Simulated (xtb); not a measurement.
# Run report: C₂H₈Cl₂N₂Si₂, polarizability calculation

System: C₂H₈Cl₂N₂Si₂.
Method: PTB (xtb 6.7.1 later snapshot).

The geometry comes from this level: PBE0-D4/def2-TZVP.

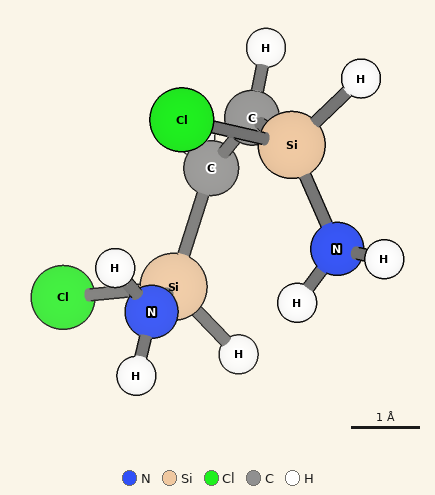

Figure 1. The structure as given in the input (ball-and-stick view, seen at a tilt).

The input (struc.xyz):
```
16

N      0.10820    -1.01950    -1.86830
Si     1.47060    -0.48910    -1.00920
Cl     2.18860    -1.85820     0.39240
C      1.23720     1.10450    -0.06960
C      0.19420     1.58250     0.61700
Si    -1.43080     0.75190     0.94930
N     -1.22990    -0.94530     0.92300
Cl    -2.06890     1.50820     2.77010
H      0.23160    -1.57340    -2.70000
H     -0.71610    -1.27430    -1.34460
H      2.56950    -0.31020    -1.98440
H      2.12680     1.73860    -0.11070
H      0.29990     2.56650     1.07560
H     -2.50910     1.08700    -0.00770
H     -2.04530    -1.53490     0.99550
H     -0.44930    -1.35700     1.41570
```

Machine: 1 thread of Arm Neoverse V2, 24 GiB of memory available, shared host.

Launch command:
```bash
xtb --ptb --alpha -- struc.xyz > xtb.out
```

Output:
```
* xtb version 6.7.1
   ID    Z sym.   atoms
    1    7 N      1, 7
    2   14 Si     2, 6
    3   17 Cl     3, 8
    4    6 C      4, 5
    5    1 H      9-16

           -------------------------------------------------
          |                Calculation Setup                |
           -------------------------------------------------

          program call               : xtb --ptb --alpha -- struc.xyz
          coordinate file            : struc.xyz
          omp threads                :                     1

           -------------------------------------------------
          |                      P T B                      |
           -------------------------------------------------

                              @@@ @

          ...................................................
          :                      SETUP                      :
          :.................................................:
          :  # atomic orbitals                 144          :
          :  # shells                           64          :
          :  # electrons                        48          :
          :  # open shells                       0          :
          :  max. iterations                     2          :
          :  Hamiltonian                       PTB          :
          :  PC potential                    false          :
          :  electronic temp.          300.0000000     K    :
          :  -> integral cutoff          0.2500000E+02      :
          :  verbosity level                     2          :
          ...................................................

          --- Calculation progress: ---
              1st iteration...
              2nd iteration...
          --- Two-step SCF done. ---

           -------------------------------------------------
          |                Property Printout                |
           -------------------------------------------------

    * Orbital Energies and Occupations

         #    Occupation            Energy/Eh            Energy/eV
      -------------------------------------------------------------
         1        2.0000           -1.0579544             -28.7884
       ...           ...                  ...                  ...
        12        2.0000           -0.5208870             -14.1741
        13        2.0000           -0.5126009             -13.9486
        14        2.0000           -0.5000224             -13.6063
        15        2.0000           -0.4831250             -13.1465
        16        2.0000           -0.4696506             -12.7798
        17        2.0000           -0.4495465             -12.2328
        18        2.0000           -0.4298612             -11.6971
        19        2.0000           -0.4180190             -11.3749
        20        2.0000           -0.4084484             -11.1144
        21        2.0000           -0.4017526             -10.9322
        22        2.0000           -0.3949918             -10.7483
        23        2.0000           -0.3886607             -10.5760
        24        2.0000           -0.3799518             -10.3390 (HOMO)
        25                          0.0336550               0.9158 (LUMO)
        26                          0.0885533               2.4097
        27                          0.1299538               3.5362
        28                          0.1538495               4.1865
        29                          0.1567117               4.2643
        30                          0.1619348               4.4065
        31                          0.1673205               4.5530
        32                          0.1844832               5.0200
        33                          0.1974025               5.3716
        34                          0.2033901               5.5345
        35                          0.2180934               5.9346
       ...                                ...                  ...
       144                        477.9200404           13004.8662
      -------------------------------------------------------------
                  HL-Gap            0.4136068 Eh           11.2548 eV
             Fermi-level            0.0000000 Eh            0.0000 eV

    * Atomic partial charges (q)     Shell populations (p)
    ------------------------------------------------------------------------------------
      #  sym   q                     1          2          3          4          5
    ------------------------------------------------------------------------------------
      1  N    -0.25965               0.77397    0.32866    2.85618    1.23950    0.06134
      2  Si    0.61546               0.60130    0.15220    1.58530    0.41426    0.63147
      3  Cl   -0.16934               1.32413    0.52213    4.08216    1.20490    0.03603
      4  C    -0.19861               0.61240    0.29873    2.13766    0.93781    0.21201
      5  C    -0.19954               0.60921    0.29792    2.13800    0.94208    0.21233
      6  Si    0.61390               0.60266    0.15581    1.59023    0.40721    0.63018
      7  N    -0.25068               0.77317    0.33158    2.85383    1.22945    0.06265
      8  Cl   -0.17371               1.32540    0.51752    4.09102    1.20410    0.03568
      9  H     0.04005               0.60244    0.10203    0.25548
     10  H     0.02180               0.60093    0.11327    0.26400
     11  H    -0.07288               0.77753    0.23593    0.05943
     12  H     0.01960               0.67358    0.14685    0.15997
     13  H     0.01990               0.67367    0.14846    0.15797
     14  H    -0.06961               0.77280    0.23574    0.06106
     15  H     0.03533               0.60365    0.10719    0.25383
     16  H     0.02800               0.60162    0.11653    0.25385
    ------------------------------------------------------------------------------------
      total:   0.00000

Wiberg/Mayer (AO) data.
largest (>0.10) Wiberg bond orders for each atom

 ---------------------------------------------------------------------------
     #   Z sym  total        # sym  WBO       # sym  WBO       # sym  WBO
 ---------------------------------------------------------------------------
     1   7      3.130 --     9      1.067    10      1.059     2      1.006
     2  14      3.736 --     1      1.006     4      0.961    11      0.926
                             3      0.839
     3  17      0.942 --     2      0.839
     4   6      4.011 --     5      1.906    12      1.030     2      0.961
     5   6      4.014 --     4      1.906    13      1.029     6      0.971
     6  14      3.721 --     7      0.987     5      0.971    14      0.920
                             8      0.849
     7   7      3.088 --    15      1.058    16      1.053     6      0.987
     8  17      0.929 --     6      0.849
     9   1      1.112 --     1      1.067
    10   1      1.124 --     1      1.059
    11   1      1.031 --     2      0.926
    12   1      1.094 --     4      1.030
    13   1      1.090 --     5      1.029
    14   1      1.039 --     6      0.920
    15   1      1.102 --     7      1.058
    16   1      1.121 --     7      1.053
 ---------------------------------------------------------------------------

Topologies differ in total number of bonds
Writing topology from bond orders to xtbtopo.mol

 --------------------------------------
    Molecular dipole moment (a.u.)
    X        Y        Z
 --------------------------------------
   -0.1914  -0.4382  -0.3517
 --------------------------------------
    Total dipole moment (a.u. / Debye):
    0.5937   1.5089

 --------------------------------------
    Molecular quadrupole tensor: (a.u.)
         X         Y         Z
    X   -1.5160
    Y   18.3469    3.4879
    Z    2.3773   -0.4635   -1.9719

 --------------------------------------
    Numerical polarizability tensor: (a.u.)
         X         Y         Z
    X  101.8311   -8.2779   -9.7807
    Y   -8.2779   93.6443    6.4885
    Z   -9.7807    6.4885   95.6910
 --------------------------------------
    Total isotropic dipole polarizability (a.u. / Å³):
   97.0555  14.3821

------------------------------------------------------------------------
------------------------------------------------------------------------
 total:
 *  cpu-time:     0 d,  0 h,  0 min,  0.092 sec
 * ratio c/w:     1.000 speedup
 SCF:
 *  cpu-time:     0 d,  0 h,  0 min,  0.090 sec
 * ratio c/w:     1.000 speedup
```

Results in brief:

- outcome: converged
- electrons treated: 48
- HOMO: −10.34 eV
- LUMO: 0.92 eV
- dipole moment: 1.51 D
- peak memory: 0.074 GiB
